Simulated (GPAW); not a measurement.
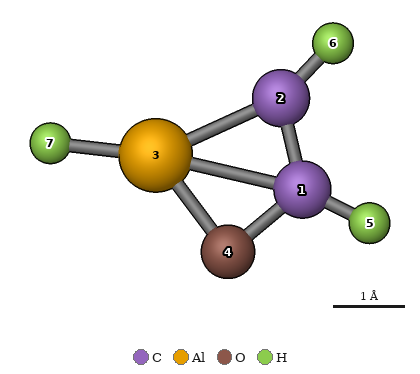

The structure as given in the input (ball-and-stick view, seen on its broad side; atoms are numbered from 1 in the order of the input). Sticks mark near contacts.

## Atomisation calculation, with input and output: C2H3AlO

- system: C2H3AlO
- method: PBE/plane waves, scalar-relativistic datasets (GPAW 26.7.0)

The geometry comes from this level: GFN2-xTB.

## Input file (mol_atomise.py)
```python
from ase import Atoms
from ase.io import read
from gpaw import GPAW, PW

molecule = read("mol.xyz")
molecule.center(vacuum=4.5)

gpaw_calc = GPAW(mode=PW(400), xc="PBE", maxiter=100, symmetry="off", txt="-")
molecule.calc = gpaw_calc

e = molecule.get_potential_energy()
e_mol = {"PBE": e}

e_atom = {}
for symbol in sorted(set(molecule.symbols)):
    atom = Atoms(symbol, cell=molecule.cell, pbc=molecule.pbc)
    atom.center()
    atom.calc = GPAW(mode=PW(400),
                     xc="PBE",
                     maxiter=150,
                     symmetry="off",
                     hund=True,
                     txt=f'{symbol}_atom.txt')
    e = atom.get_potential_energy()
    e_atom[symbol] = {"PBE": e}

atomisation = {xc: sum(e_atom[x][xc] for x in molecule.symbols) - e_mol[xc] for xc in e_mol}
for xc, de in atomisation.items():
    print(f'{xc:32} {de:9.3f} eV')
```

## File mol.xyz
```
7

C     -0.737550     0.431130    -0.384470
C     -0.028900     0.652060     0.744290
Al     0.911350    -0.915920     0.015220
O     -0.331310    -0.636070    -1.166890
H     -1.588710     0.960920    -0.790040
H     -0.250950     1.452290     1.432240
H      2.026070    -1.944410     0.149660
```

Launched with:
```bash
python mol_atomise.py
```

## The program's output
```
__  _  _
 | _ |_)|_||  |
 |__||  | ||/\| - 26.7.0

units:  Angstrom and eV
cores:  1
OpenMP: False

Versions:
  Python: 3.12.14
  ASE:    3.29.0
  Numpy:  2.5.5
  Scipy:  1.18.1
  Libxc:  7.0.0

        _gpaw.cpython-312-aarch64-linux-gnu.so

Input parameters:
  mode=PW(ecut=400.0),
  maxiter=100,
  symmetry=Symmetry(point_group=False, time_reversal=False),
  xc=XC(name='PBE')

Diagonalizing LCAO Hamiltonian
Converting LCAO to pw mode
         .------------------------------.
        /|                              |
       / |                              |
      /  |                              |
     /   |                              |
    /    |                              |
   /     |                              |
  /      |                              |
 *       |          H                   |
 |       |                              |
 |       |          C                   |
 |       |       H C                    |
 |       |            AlH               |
 |       |         O                    |
 |       .------------------------------.
 |      /                              /
 |     /                              /
 |    /                              /
 |   /                              /
 |  /                              /
 | /                              /
 |/                              /
 *------------------------------*

Atoms  # Å, Bohr magnetons
|   | symbol |        x |        y |        z |    initial magnetic moments |
|---|--------|----------|----------|----------|-----------------------------|
| 0 |      C | 5.351160 | 6.875540 | 5.282420 | ( 0.0000,  0.0000,  0.0000) |
| 1 |      C | 6.059810 | 7.096470 | 6.411180 | ( 0.0000,  0.0000,  0.0000) |
| 2 |     Al | 7.000060 | 5.528490 | 5.682110 | ( 0.0000,  0.0000,  0.0000) |
| 3 |      O | 5.757400 | 5.808340 | 4.500000 | ( 0.0000,  0.0000,  0.0000) |
| 4 |      H | 4.500000 | 7.405330 | 4.876850 | ( 0.0000,  0.0000,  0.0000) |
| 5 |      H | 5.837760 | 7.896700 | 7.099130 | ( 0.0000,  0.0000,  0.0000) |
| 6 |      H | 8.114780 | 4.500000 | 5.816550 | ( 0.0000,  0.0000,  0.0000) |

Unit cell  # Å
| periodic |         x |         y |         z |   lengths |    angles |
|----------|-----------|-----------|-----------|-----------|-----------|
|       no | 12.614780 |  0.000000 |  0.000000 | 12.614780 | 90.000000 |
|       no |  0.000000 | 12.396700 |  0.000000 | 12.396700 | 90.000000 |
|       no |  0.000000 |  0.000000 | 11.599130 | 11.599130 | 90.000000 |

Number of symmetries: 1
Symmetry operations  # r_c * U_cc + t_c -> r_c
|   | kind |            matrix            |
|---|------|------------------------------|
| 0 |  E   |  1, 0, 0,  0, 1, 0,  0, 0, 1 |

BZ-sampling:
  Number of BZ points: 1
  Number of IBZ points: 1

  Monkhorst-Pack size: [1, 1, 1]
  Monkhorst-Pack shift: [0, 0, 0]

K-points  # in reciprocal-cell coordinates
|   |                                coordinates |     weight |
|---|--------------------------------------------|------------|
| 0 | (  0.00000000,   0.00000000,   0.00000000) | 1.00000000 |

Plane wave coefficients: 16481
Cutoff: 400.0 eV

Spin-components: 1 (collinear spins)
Bands:           16
Projectors:      29
Spin-degeneracy: 2
Datatype:        float64

  Storage: CPU
  Wave functions: 4_219_136 bytes (4_219_136 per core)
  Projectors: 8_965_664 bytes (8_965_664 per core)

Parallelization:
  kpt:    1
  domain: 1
  band:   1

Density:
  Valence electrons: 20.0
  Components: 1
  Grid points: [60 60 54]
  Charge: 0.0  # |e|

Potential:
  Grid points: [60 60 54]

species:
  C:
    name:    Carbon
    Z:       6.0
    valence: 4
    core:    2
    charge:  0.0  # [|e|]
    file:    C.PBE.gz
    compensation charges:
      type: gauss
      rc: 0.20  # [Å]
      lmax: 2
    cutoffs:
      filter: 1.14  # [Å]
      core: 1.14  # [Å]
    projectors
    | kind |    occ | energy [eV] | rcut [Å] |
    |------|--------|-------------|----------|
    |   2s |  2.000 |     -13.751 |    0.635 |
    |   2p |  2.000 |      -5.284 |    0.635 |
    |    s |        |      13.461 |    0.635 |
    |    p |        |      21.927 |    0.635 |
    |    d |        |       0.000 |    0.635 |

    Using partial waves for C as LCAO basis

  Al:
    name:    Aluminium
    Z:       13.0
    valence: 3
    core:    10
    charge:  0.0  # [|e|]
    file:    Al.PBE.gz
    compensation charges:
      type: gauss
      rc: 0.34  # [Å]
      lmax: 2
    cutoffs:
      filter: 1.91  # [Å]
      core: 2.36  # [Å]
    projectors
    | kind |    occ | energy [eV] | rcut [Å] |
    |------|--------|-------------|----------|
    |   3s |  2.000 |      -7.753 |    1.085 |
    |   3p |  1.000 |      -2.712 |    1.085 |
    |    s |        |      19.459 |    1.085 |
    |    p |        |      24.499 |    1.085 |
    |    d |        |       0.000 |    1.085 |

    Using partial waves for Al as LCAO basis

  O:
    name:    Oxygen
    Z:       8.0
    valence: 6
    core:    2
    charge:  0.0  # [|e|]
    file:    O.PBE.gz
    compensation charges:
      type: gauss
      rc: 0.21  # [Å]
      lmax: 2
    cutoffs:
      filter: 1.17  # [Å]
      core: 0.83  # [Å]
    projectors
    | kind |    occ | energy [eV] | rcut [Å] |
    |------|--------|-------------|----------|
    |   2s |  2.000 |     -23.961 |    0.688 |
    |   2p |  4.000 |      -9.029 |    0.598 |
    |    s |        |       3.251 |    0.688 |
    |    p |        |      18.182 |    0.598 |
    |    d |        |       0.000 |    0.619 |

    Using partial waves for O as LCAO basis

  H:
    name:    Hydrogen
    Z:       1.0
    valence: 1
    core:    0
    charge:  0.0  # [|e|]
    file:    H.PBE.gz
    compensation charges:
      type: gauss
      rc: 0.15  # [Å]
      lmax: 2
    cutoffs:
      filter: 0.85  # [Å]
      core: 0.53  # [Å]
    projectors
    | kind |    occ | energy [eV] | rcut [Å] |
    |------|--------|-------------|----------|
    |   1s |  1.000 |      -6.494 |    0.476 |
    |    s |        |      20.717 |    0.476 |
    |    p |        |       0.000 |    0.476 |

    Using partial waves for H as LCAO basis

Reference energy: -10737.002284  # eV

eigensolver:
  PPCG
  Converge bands: occupied
  niter=2

density mixing:
  MSR1-Mixer
  Pratt-step length: 0.05
  Maximum mixing coefficient: 0.75
  Old densities: 10
  SVD Regularization: 0.005
  Good broyden scale: 1.0
  Trust region scale: 1.0
  Backstep threshold: 4.0
  History deletion threshold: 6.0
  Fourier metric: weight=20.0, sigma=0.015

occupation numbers:
  # Zero width

poisson solver:
  ecut: 3200.0  # eV

xc functional:
  name: PBE with 2 nearest neighbor stencil

Initialization done in: 1.036 s

convergence criteria:
- Maximum [total energy] change in last 3 cyles: 0.0005 eV / valence electron
- Maximum integral of absolute [dens]ity change: 0.0001 electrons / valence electron
- Maximum integral of absolute [eigenst]ate change: 4e-08 eV^2 / valence electron
maximum number of iterations: 100

SCF iterations
|iter     |     time |      energy | eigst |  dens |
|---------|----------|-------------|-------|-------|
|iter:   1| 00:00:01 |  -40.218873 | +0.38 |       |
|iter:   2| 00:00:02 |  -39.329402 | -1.40 | -0.60 |
|iter:   3| 00:00:03 |  -35.675663 | -0.54 | -0.64 |
|iter:   4| 00:00:04 |  -35.572283 | -1.30 | -1.22 |
|iter:   5| 00:00:05 |  -35.540326 | -2.07 | -1.54 |
|iter:   6| 00:00:06 |  -35.536799 | -2.77 | -1.84 |
|iter:   7| 00:00:07 |  -35.536626c| -3.83 | -2.29 |
|iter:   8| 00:00:08 |  -35.536802c| -4.95 | -2.61 |
|iter:   9| 00:00:09 |  -35.536807c| -5.63 | -3.22 |
|iter:  10| 00:00:10 |  -35.536806c| -6.77 | -3.88 |
|iter:  11| 00:00:12 |  -35.536806c| -7.94c| -4.56c|

Converged in 11 steps
SCF loop duration: 10.810 s (0.983 s/step)
Energy contributions relative to reference atoms: (reference = -10737.002284)

Energy contributions:
  Kinetic:          32.691018
  Coulomb:         -31.309106
  Zero:             -0.099092
  External:          0.000000
  Xc:              -36.819626
  Entropy:           0.000000
  Spinorbit:         0.000000
  ----------------------------
  Free energy:     -35.536806
  Extrapolated:    -35.536806

dipole moment: (0.181237, -0.077546, 0.128874)  # |e|*Ang

Fermi level: -3.533
Eigenvalues  # (at kpt = [0.000, 0.000, 0.000])
| band index |      eig [eV] | occ [0-2] |
|------------|---------------|-----------|
|          0 |       -25.358 |     2.000 |
|        ... |               |           |
|          2 |       -13.617 |     2.000 |
|          3 |       -11.636 |     2.000 |
|          4 |       -10.056 |     2.000 |
|          5 |        -9.190 |     2.000 |
|          6 |        -9.176 |     2.000 |
|          7 |        -7.254 |     2.000 |
|          8 |        -6.401 |     2.000 |
|          9 |        -5.128 |     2.000 |
|         10 |        -1.938 |     0.000 |
|         11 |        -0.529 |     0.000 |
|         12 |        -0.433 |     0.000 |
|         13 |        -0.071 |     0.000 |
|         14 |         0.162 |     0.000 |
|         15 |         0.477 |     0.000 |

Gap: 3.190 eV
Transition (v -> c):
  (s=0, k=0, n=9, [0.00, 0.00, 0.00]) -> (s=0, k=0, n=10, [0.00, 0.00, 0.00])
No difference between direct/indirect transitions
vacuum-level: 0.271  # V
PBE                                 29.052 eV
```

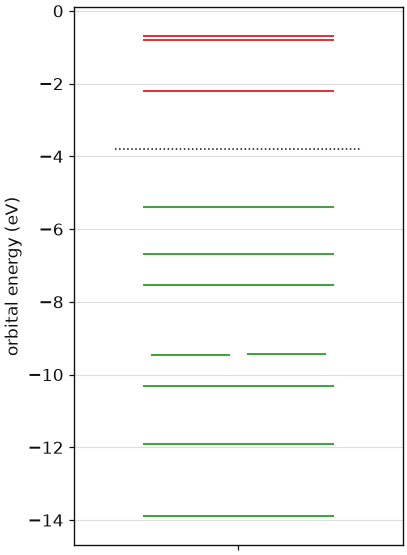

Orbital energies near the frontier; the dotted line parts filled from empty levels, and levels within 0.02 eV of each other stand side by side. Highest filled −5.40 eV, lowest empty −2.21 eV, 3.19 eV apart.

## Key numbers

| quantity | value |
| --- | --- |
| outcome | converged |
| energy relative to the program's reference atoms | −35.5368 eV |
| atomisation energy | 29.052 eV |
| HOMO | −5.40 eV |
| LUMO | −2.21 eV |
| dipole moment | 1.13 D |
| hardware | 1 thread of Arm Neoverse V2, 24 GiB of memory available, shared host |
| wall time | 46 s |
| peak memory | 1.3 GiB |
